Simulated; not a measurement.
# CH9FGe2N2 (SMILES C[NH][GeH2][NH][GeH2][F]): what the fields show

Input

```
crystal:
  periodic: [false, false, false]
  atoms:
    - {symbol: C, position_ang: [0.489359, -2.824766, 2.336466]}
    - {symbol: F, position_ang: [0.251466, 3.113719, 3.023058]}
    - {symbol: Ge, position_ang: [1.654474, -0.385715, 1.302371]}
    - {symbol: Ge, position_ang: [0.263959, 1.469408, 3.651272]}
    - {symbol: N, position_ang: [0.384318, -1.703111, 1.420068]}
    - {symbol: "N", position_ang: [1.636297, 0.527060, 2.914275]}
    - {symbol: H, position_ang: [1.142309, -3.650614, 1.984503]}
    - {symbol: H, position_ang: [0.893778, -2.477860, 3.301176]}
    - {symbol: H, position_ang: [-0.504805, -3.257439, 2.546890]}
    - {symbol: H, position_ang: [-0.073431, -1.933979, 0.542405]}
    - {symbol: H, position_ang: [3.120477, -0.873999, 1.165933]}
    - {symbol: H, position_ang: [1.224630, 0.470216, 0.092389]}
    - {symbol: H, position_ang: [2.556877, 0.730701, 3.297682]}
    - {symbol: H, position_ang: [-1.072624, 0.852014, 3.225465]}
    - {symbol: H, position_ang: [0.488582, 1.632351, 5.164062]}
basis:
  gaussian: {orbitals: def2-SVPD}
hamiltonian: {xc: {name: PBE0}}
output: {forces: true, orbitals: {seedname: orbitals}}
```

Run with:

```sh
dft run input.yaml --threads 4 --pin off --max-ram 7830MiB --events-out events.jsonl --progress --plain --runs-dir runs
```

Geometry: B3LYP/def2-SVP.

All numbers below come from an electronic-structure code, isolated molecule in a Gaussian basis; Kohn-Sham density functional theory, functional PBE0.

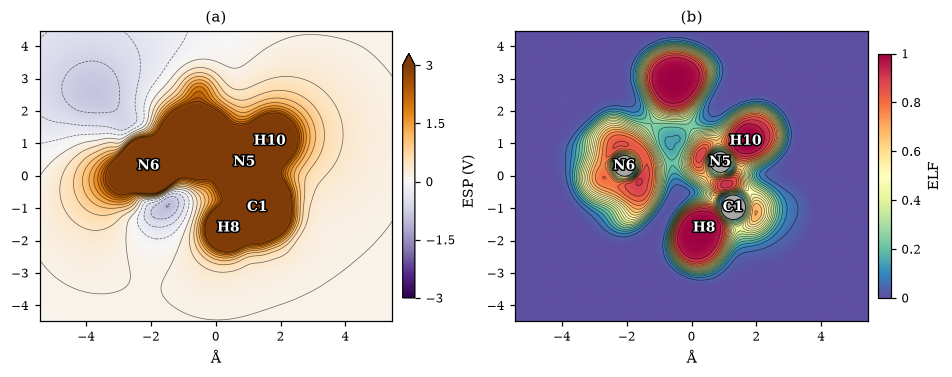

Figure 1. (a) molecular electrostatic potential; (b) ELF on the plane of atoms C1, N5 and H10. Grey discs cover the atomic cores in the ELF map.

### What do the fields say about this system?

Atoms in the plane: C, N and H. C–N (1.45 Å): the ELF peaks at about 0.90 between the atoms: localised, covalent bonding. N–H (1.02 Å): the ELF climbs to about 1 towards the hydrogen, as it does in any bond to H (a covalent bond by its length). C–H (1.10 Å): the ELF climbs to about 1 towards the hydrogen (a covalent bond by its length). In this plane, outside the dense part of the molecule, the potential is most negative (−1.0 V) near N6.

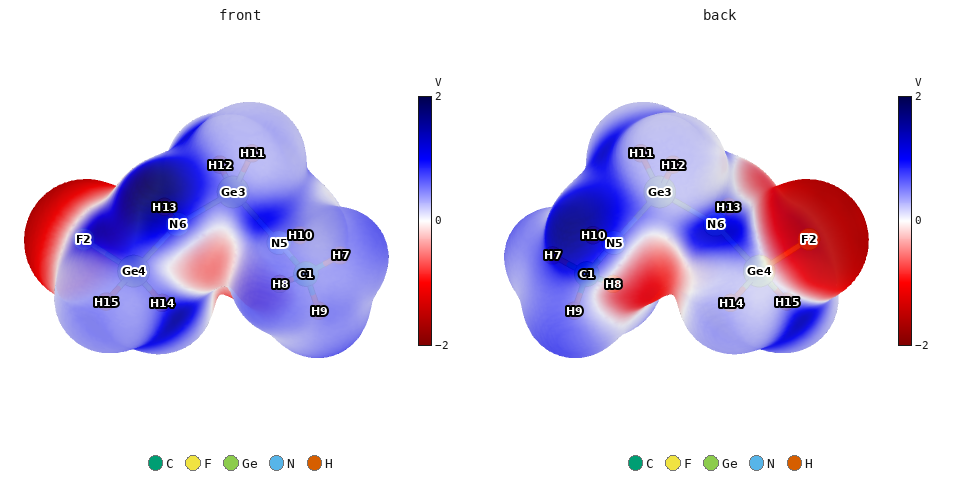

Figure 2. The molecular electrostatic potential painted on the density surface at 0.002 e/bohr³, seen from the front and from behind; red is negative and blue positive.

### Where is the surface potential most negative and most positive?

The most negative region (about −1.6 V) lies over F2, the most positive (about +1.8 V) over H13.

### How polar is the molecule by this calculation?

Its dipole moment is 3.04 D.

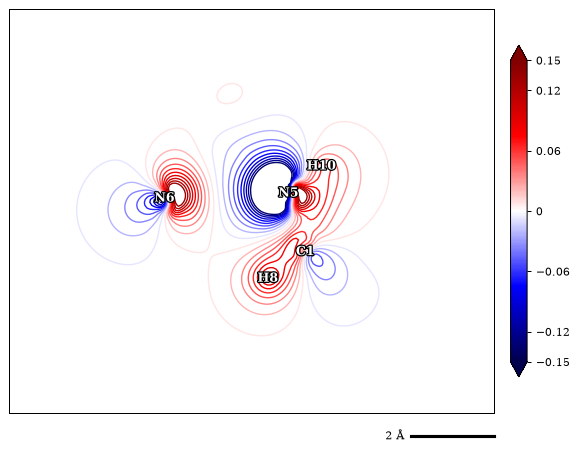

Figure 3. The HOMO on the plane of atoms C1, N5 and H10 (values in Å⁻³ᐟ²; the overall sign is arbitrary).

### Where does this orbital lie, and at what energy?

It lies mainly on N5 (about 60 %), C1 (about 10 %), Ge3 (about 10 %) and H7 (about 5 %). Its energy is −6.83 eV.

Timing: the run behind this (15 atoms in its input) took 7.5 s of wall time on 4 threads of Arm Neoverse V2. The host was shared with other jobs. The program was a development build.
